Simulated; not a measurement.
# What PbO (model cell, started as NiAs type) distorts into, part 2 of 3

Which phase does PbO (model cell, started as NiAs type) fall into along its unstable mode, and how much energy does it gain?

DFT PBEsol, scalar-relativistic, plane waves, PAW.

So far. Step 4 (The mode frozen in, largest atomic shift 0.45 Å): The run ends at a pressure of 5.62 GPa, with forces up to 0.13 eV/Å. Step 5 (Energy along the mode, all amplitudes (two of the runs …): The lowest of the steps tried is at 0.45 Å, 39.1 meV/atom below the parent; the bottom of the well need not coincide with a step.

The structure was built from a prototype and need not be the compound's stable phase.

## Step 6: Relaxing from the distorted cell

Starting from the lowest point found, all atoms and the cell are let go, so that strain and other modes of the same symmetry can join in.

File input.yaml:

```yaml
crystal:
  lattice:
    - [3.5435701249, -2.8791e-06, 0.0]
    - [-1.7717825691, 3.0688231878, 0.0]
    - [0.0, 0.0, 6.4262845469]
  atoms:
    - { symbol: Pb, position: [0.0, 0.0, 0.005406991] }
    - { symbol: Pb, position: [0.0, 0.0, 0.505406991] }
    - { symbol: O, position: [0.3333333333, 0.6666666667, 0.1799750895] }
    - { symbol: O, position: [0.6666666667, 0.3333333333, 0.6799750895] }
kpoints:
  mp_grid: { grid: [12, 12, 6] }
hamiltonian:
  xc: pbesol
scf:
  occupations: { method: methfessel_paxton, width: 0.15 }
output:
  forces: true
  stress: true
  eigenvalues: true
relax:
  adjacent_minimum: "off"
  f_tol: 0.002
  max_steps: 120
  cell: { stress_tol: 0.03 }
```

On the command line:

```sh
$ dft run input.yaml --threads 4 --pin off --max-ram 7168MiB --backend cpu --events-out ev --progress --plain --runs-dir out
```

Numbers of over 12 decimals in the logs are rounded to 6 here.

The program printed:

```text
[...]
Crystal: 4 atoms, lattice volume = 69.883 Å³
Basis set: ecut = 420 eV, 1335 PW (Γ), exchange–correlation on 48×48×90 points (8 copies of the dense FFT grid, shifted against one another)
Bands: 24, of which v1, the nominal top of the filled ones, is band 20 counted from 1 (19 counted from 0)
Symmetry: 12 space group operations
[...]
k-points: 76 of 864 (time reversal used)
[...]
SCF iter   1: F=—  HF=-24630.053790 eV  |F-HF|=—  |Δ(HF+E_count)|=         —  Δρ=1.80e-2  dr2=2.15e-1  ethr=1.77e-3  ⟨swp⟩=6.2  Hψ=8145  notcnv=0
[...]
SCF iter   8: F=-24630.011172 eV  HF=-24630.011172 eV  |F-HF|=2.26e-9  |Δ(HF+E_count)|=   4.04e-8  S|Δr|=    0.00e0  Δρ=2.55e-6  dr2=5.46e-9  ethr=2.50e-10  ⟨swp⟩=6.1  Hψ=8345  notcnv=0
SCF 1 converged in 8 iterations: F = -24630.011172 eV  dr2 = 5.46e-9
[...]
relax step   1: F+E_penalty+E_count = -24630.01117168 eV  Δ(F+E_penalty+E_count) = +0.000e0 eV  max|allowed force component| = 1.348e-1 eV/Å  Δτ_max = 0.0000 Å  P = +5.617 GPa  Ω = 69.883 Å³  (8 SCF iters, dr2 threshold 1.00e-7 eV, accepted)
Crystal: 4 atoms, lattice volume = 75.574 Å³
Basis set: ecut = 420 eV, 1487 PW (Γ), exchange–correlation on 48×48×90 points (8 copies of the dense FFT grid, shifted against one another)
[...]
iter 1 solved again at ethr=2.78e-5 eV; its pass at ethr=3.10e-3 eV (dr2=1.11e-2 eV) is discarded
[...]
SCF iter   6: F=-24630.093096 eV  HF=-24630.093096 eV  |F-HF|=6.42e-8  |Δ(HF+E_count)|=   3.14e-6  S|Δr|=    0.00e0  Δρ=7.91e-6  dr2=6.53e-8  ethr=1.00e-9  ⟨swp⟩=7.1  Hψ=9195  notcnv=0
SCF 2 converged in 6 iterations: F = -24630.093096 eV  dr2 = 6.53e-8
relax step   2: F+E_penalty+E_count = -24630.09309611 eV  Δ(F+E_penalty+E_count) = -8.192e-2 eV  max|allowed force component| = 1.438e-1 eV/Å  Δτ_max = 0.0197 Å  P = -1.410 GPa  Ω = 75.574 Å³  energy of the carried Pulay correction = -1.323e-2 eV  (6 SCF iters, dr2 threshold 4.00e-7 eV, accepted)
Crystal: 4 atoms, lattice volume = 74.822 Å³
Basis set: ecut = 420 eV, 1469 PW (Γ), exchange–correlation on 48×48×90 points (8 copies of the dense FFT grid, shifted against one another)
[...]
SCF iter   5: F=-24630.102935 eV  HF=-24630.102935 eV  |F-HF|=4.59e-8  |Δ(HF+E_count)|=   7.47e-7  S|Δr|=    0.00e0  Δρ=8.42e-6  dr2=6.14e-8  ethr=1.00e-9  ⟨swp⟩=6.1  Hψ=8331  notcnv=0
SCF 3 converged in 5 iterations: F = -24630.102935 eV  dr2 = 6.14e-8
relax step   3: F+E_penalty+E_count = -24630.10293463 eV  Δ(F+E_penalty+E_count) = -9.839e-3 eV  max|allowed force component| = 1.144e-1 eV/Å  Δτ_max = 0.0015 Å  P = -0.564 GPa  Ω = 74.822 Å³  energy of the carried Pulay correction = -1.154e-2 eV  (5 SCF iters, dr2 threshold 4.00e-7 eV, accepted)
[... from here on, the SCF cycles and remarks between the steps are left out ...]
relax step   4: F+E_penalty+E_count = -24630.10775337 eV  Δ(F+E_penalty+E_count) = -4.819e-3 eV  max|allowed force component| = 3.862e-2 eV/Å  Δτ_max = 0.0129 Å  P = -0.169 GPa  Ω = 75.021 Å³  energy of the carried Pulay correction = -1.199e-2 eV  (5 SCF iters, dr2 threshold 4.00e-7 eV, accepted)
relax step   5: F+E_penalty+E_count = -24630.10867619 eV  Δ(F+E_penalty+E_count) = -9.228e-4 eV  max|allowed force component| = 5.632e-3 eV/Å  Δτ_max = 0.0071 Å  P = -0.048 GPa  Ω = 75.247 Å³  energy of the carried Pulay correction = -1.250e-2 eV  (5 SCF iters, dr2 threshold 3.41e-7 eV, accepted)
relax step   6: F+E_penalty+E_count = -24630.10873631 eV  Δ(F+E_penalty+E_count) = -6.012e-5 eV  max|allowed force component| = 1.064e-4 eV/Å  Δτ_max = 0.0004 Å  P = +0.000 GPa  Ω = 75.226 Å³  energy of the carried Pulay correction = -1.245e-2 eV  (4 SCF iters, dr2 threshold 1.35e-8 eV, accepted)
relax step   7: F+E_penalty+E_count = -24630.13261686 eV  Δ(F+E_penalty+E_count) = -2.388e-2 eV  max|allowed force component| = 1.107e-3 eV/Å  Δτ_max = 0.0000 Å  P = +0.437 GPa  Ω = 75.226 Å³  stress off target by 8.34e-1 GPa  SCF on the basis re-selected at this cell (its energy is not comparable with the rows above)  (7 SCF iters)
relax step   8: F+E_penalty+E_count = -24630.13337469 eV  Δ(F+E_penalty+E_count) = -7.578e-4 eV  max|allowed force component| = 1.724e-3 eV/Å  Δτ_max = 0.0066 Å  P = +0.120 GPa  Ω = 75.872 Å³  energy of the carried Pulay correction = -1.516e-3 eV  (5 SCF iters, dr2 threshold 4.00e-7 eV, accepted)
relax step   9: F+E_penalty+E_count = -24630.13296693 eV  Δ(F+E_penalty+E_count) = +4.078e-4 eV  max|allowed force component| = 4.199e-3 eV/Å  Δτ_max = 0.0020 Å  P = -0.018 GPa  Ω = 76.107 Å³  energy of the carried Pulay correction = -2.082e-3 eV  (5 SCF iters, dr2 threshold 1.03e-7 eV, accepted)
relax step  10: F+E_penalty+E_count = -24630.13291155 eV  Δ(F+E_penalty+E_count) = +5.538e-5 eV  max|allowed force component| = 2.125e-4 eV/Å  Δτ_max = 0.0008 Å  P = +0.002 GPa  Ω = 76.134 Å³  energy of the carried Pulay correction = -2.150e-3 eV  (5 SCF iters, dr2 threshold 2.67e-9 eV, accepted)
relax step  11: F+E_penalty+E_count = -24630.13529072 eV  Δ(F+E_penalty+E_count) = -2.379e-3 eV  max|allowed force component| = 3.323e-4 eV/Å  Δτ_max = 0.0000 Å  P = +0.015 GPa  Ω = 76.134 Å³  stress off target by 6.13e-2 GPa  SCF on the basis re-selected at this cell (its energy is not comparable with the rows above)  (6 SCF iters)
relax step  12: F+E_penalty+E_count = -24630.13519939 eV  Δ(F+E_penalty+E_count) = +9.133e-5 eV  max|allowed force component| = 6.225e-4 eV/Å  Δτ_max = 0.0005 Å  P = +0.001 GPa  Ω = 76.182 Å³  energy of the carried Pulay correction = -1.095e-4 eV  (5 SCF iters, dr2 threshold 9.38e-9 eV, accepted)
[...]
SCF iter   1: F=—  HF=-24630.135258 eV  |F-HF|=—  |Δ(HF+E_count)|=         —  Δρ=5.47e-6  dr2=6.74e-9  ethr=1.32e-7  ⟨swp⟩=3.9  Hψ=13692  notcnv=0
eigensolver tolerance schedule: the retry pair's looser diagonalisation over-reported the residual by 7857.03 of it (diagonalisation noise at 0.50 of the residual, at the tolerance the schedule requests for it); recorded, not acted on — ethr = c·dr2/N_el stays at c = 1.0e-1
SCF iter   2: F=—  HF=-24630.135281 eV  |F-HF|=—  |Δ(HF+E_count)|=   2.33e-5  S|Δr|=    0.00e0  Δρ=3.95e-6  dr2=5.71e-9  ethr=1.68e-11  ⟨swp⟩=3.8  Hψ=4243  notcnv=0
[...]
SCF iter   6: F=-24630.135281 eV  HF=-24630.135281 eV  |F-HF|=7.28e-12  |Δ(HF+E_count)|=  3.64e-12  S|Δr|=    0.00e0  Δρ=3.55e-8  dr2=1.00e-12  ethr=1.00e-12  ⟨swp⟩=7.1  Hψ=9394  notcnv=0
SCF 13 converged in 6 iterations: F = -24630.135281 eV  dr2 = 1.00e-12
relax step  13: F+E_penalty+E_count = -24630.13528121 eV  Δ(F+E_penalty+E_count) = -8.182e-5 eV  max|allowed force component| = 6.349e-4 eV/Å  Δτ_max = 0.0000 Å  P = +0.001 GPa  Ω = 76.182 Å³  stress off target by 5.07e-3 GPa  SCF on the basis re-selected at this cell (its energy is not comparable with the rows above)  (6 SCF iters)
[...]
SCF converged after 6 iterations
[...]
Free energy (F): -24630.135281 eV
[...]
Internal energy: -24630.135311 eV  (E = F + TS)
E sigma→0 (E₀):  -24630.135289 eV
Entropy (-TS):   0.000030 eV (0.007 meV/atom)
Fermi energy:    9.311051 eV
[...]
--- Forces (eV/Å), atoms counted from 1 ---
  atom   1  Pb     0.00000000     0.00000000     0.00063495
  atom   2  Pb    -0.00000000    -0.00000000     0.00063495
  atom   3  O     -0.00000000    -0.00000000    -0.00063485
  atom   4  O      0.00000000     0.00000000    -0.00063485
  max |Σ_I F_I| component: 1.96e-7 eV/Å
--- Stress (GPa, compression-positive) ---
       -0.000880       0.000000       0.000000
       -0.000000      -0.000880      -0.000000
        0.000000      -0.000000       0.005066
  P = ⅓ Tr σ = 0.0011 GPa (0.011 kbar)
--- Band table (eV; the first three rows and the last of 76) ---
  k-point 0: bands = [... 16 lower, 6.8042, 6.9998, 6.9998, 8.1228, 10.1111, 14.3866, 15.9255, 15.9255]
  k-point 1: bands = [... 16 lower, 6.8176, 6.9869, 6.9869, 7.9829, 10.3697, 13.9364, 15.9836, 15.9836]
  k-point 2: bands = [... 16 lower, 6.9524, 6.9524, 7.0284, 7.6771, 11.0287, 12.9702, 16.1521, 16.1521]
  k-point 75: bands = [... 16 lower, 6.3986, 6.3986, 8.0268, 8.0268, 11.3552, 11.3552, 13.4167, 13.4167]
--- Relaxed structure (10 steps of the walk, 10 accepted, 3 SCFs on fresh bases) ---
  F+E_penalty+E_count = -24630.13528121 eV   max|allowed force component| = 6.349e-4 eV/Å   (the final SCF, on the basis selected at the relaxed cell)
  cell:  # Å, volume = 76.1817 Å³
    - [3.557100, -2.8900792448616643e-6, 0]
    - [-1.778548, 3.080541, 0]
    - [0, 0, 6.952286]
  atoms:
    - { symbol: Pb, position: [0, 0, 0.012965] }
    - { symbol: Pb, position: [0, 0, 0.512965] }
    - { symbol: O, position: [0.333333, 0.666667, 0.172417] }
    - { symbol: O, position: [0.666667, 0.333333, 0.672417] }
```

It took 47 s on 4 threads of Arm Neoverse V1, shared host; peak memory 0.44 GiB; 3.1 min of CPU time.

Step by step:

```
step  energy less that of the first step (eV)  largest force component (eV/Å)  pressure (GPa)  volume (Å³)
   1                                   0.0000                          0.1348            5.62        69.88
   2                                  -0.0819                          0.1438           -1.41        75.57
   3                                  -0.0918                          0.1144           -0.56        74.82
   4                                  -0.0966                          0.0386           -0.17        75.02
   5                                  -0.0975                          0.0056           -0.05        75.25
   6                                  -0.0976                          0.0001            0.00        75.23
  7*                                  -0.1214                          0.0011            0.44        75.23
   8                                  -0.1222                          0.0017            0.12        75.87
   9                                  -0.1218                          0.0042           -0.02        76.11
  10                                  -0.1217                          0.0002            0.00        76.13
 11*                                  -0.1241                          0.0003            0.02        76.13
  12                                  -0.1240                          0.0006            0.00        76.18
 13*                                  -0.1241                          0.0006            0.00        76.18
```

Relaxation steps marked * repeat the geometry before them on a plane-wave basis chosen anew for their cell, so energy and pressure can jump there.

The run keeps the 12 symmetry operations that it works with, so distortions that break them were not tested.

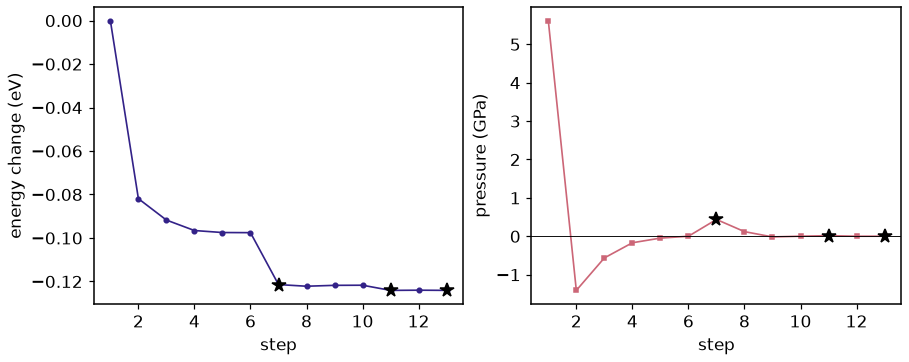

Energy and pressure along the relaxation. Stars mark steps on a basis chosen anew.

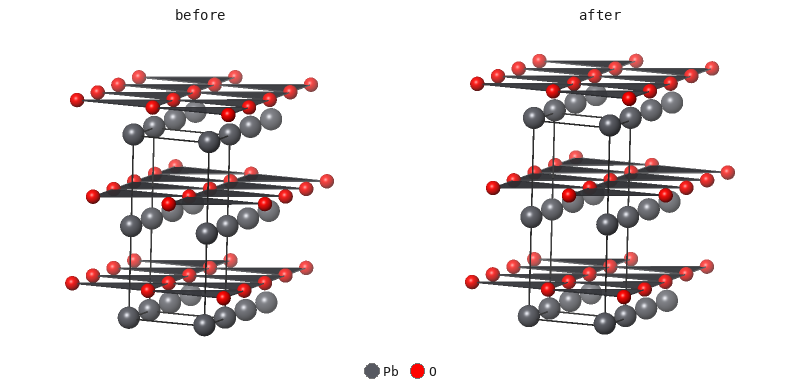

Before and after, at one scale.

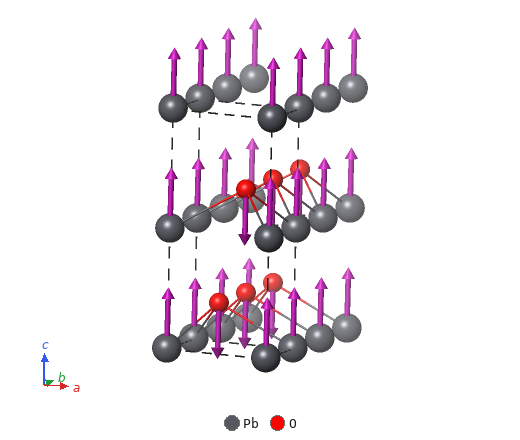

Displacements in the relaxation, exaggerated, measured against the changing cell; the longest in the cell stands for 0.05 Å. Bonds to atoms that aren't drawn are left out. 1×3×1 cells are drawn. Some periodic images of atoms are drawn too.

```
conventional cell, symmetrised  before  after  change
                         a (Å)   3.544  3.557  +0.4 %
                         b (Å)   3.544  3.557  +0.4 %
                         c (Å)   6.426  6.952  +8.2 %
              volume (Å³/atom)   17.47  19.05  +9.0 %
```

The atoms that moved most (Å, as changes of fractional coordinates times the final cell):

```
atom     dx     dy      dz  length
  O4  0.000  0.000  -0.053   0.053
 Pb1  0.000  0.000   0.053   0.053
 Pb2  0.000  0.000   0.053   0.053
  O3  0.000  0.000  -0.053   0.053
```

Numbers from this step:

```
pressure          : 0.001102 GPa
volume per atom   : 19.05 Å³
gap on the k-mesh : 0.6162 eV
```

The distorted start has space group P6_3mc; the relaxation ends in P6_3mc.

## Step 7: The new phase in its own primitive cell

The relaxed structure is symmetrised, reduced to its primitive cell and relaxed tightly, as its phonons need.

File input.yaml:

```yaml
crystal:
  lattice:
    - [3.557100214, 0.0, 0.0]
    - [-1.778550107, 3.0805391491, 0.0]
    - [0.0, 0.0, 6.9522855124]
  atoms:
    - { symbol: Pb, position: [0.0, 0.0, 0.012965404] }
    - { symbol: Pb, position: [0.0, 0.0, 0.512965404] }
    - { symbol: O, position: [0.3333333333, 0.6666666667, 0.1724166765] }
    - { symbol: O, position: [0.6666666667, 0.3333333333, 0.6724166765] }
kpoints:
  mp_grid: { grid: [9, 9, 4] }
hamiltonian:
  xc: pbesol
scf:
  occupations: { method: fixed }
output:
  forces: true
  stress: true
  eigenvalues: true
relax:
  adjacent_minimum: "off"
  f_tol: 0.001
  max_steps: 60
  cell: { stress_tol: 0.01 }
```

The program printed:

```text
[...]
Crystal: 4 atoms, lattice volume = 76.182 Å³
Basis set: ecut = 420 eV, 1469 PW (Γ), exchange–correlation on 48×48×96 points (8 copies of the dense FFT grid, shifted against one another)
Bands: 24, of which v1, the nominal top of the filled ones, is band 20 counted from 1 (19 counted from 0)
Symmetry: 12 space group operations
[...]
k-points: 36 of 324 (time reversal used)
[...]
--- Relaxed structure (1 steps of the walk, 1 accepted, 1 SCFs on fresh bases) ---
[...]
cell:  # Å, volume = 76.1817 Å³
    - [3.557100, 0.0, 0.0]
    - [-1.778550, 3.080539, 0.0]
    - [0.0, 0.0, 6.9522855124]
  atoms:
    - { symbol: Pb, position: [0.0, 0.0, 0.012965404] }
    - { symbol: Pb, position: [0.0, 0.0, 0.512965404] }
    - { symbol: O, position: [0.333333, 0.666667, 0.1724166765] }
    - { symbol: O, position: [0.666667, 0.333333, 0.6724166765] }
[key lines of the parts left out:]
SCF converged after 7 iterations
Free energy (F): -24630.135225 eV
Fermi energy:    9.007750 eV
P = ⅓ Tr σ = 0.0011 GPa (0.011 kbar)
```

It took 4.1 s on 4 threads; peak memory 0.37 GiB; 15 s of CPU time.

Little changed from the start: no atom moved by 0.005 Å and no cell edge by 0.1 %.

This step gave:

```
pressure           : 0.001111 GPa
gap on the k-mesh  : 0.7698 eV
direct gap on mesh : 1.522 eV
```

The largest force component left is 0.83 meV/Å and the pressure is 0.001 GPa, within the tolerances set. The cell now holds 19.05 Å³/atom.

[end of part 2 of 3]

[Logs are printed without paths, hosts, clocks, repeated set-up lines and the standing remarks that a program may print on its own settings, such as how far it seeks lower states.]

[Hosts, paths, dates, database ids (printed as entryN), source tags and the programs' standing remarks are cut or masked in the printed files.]
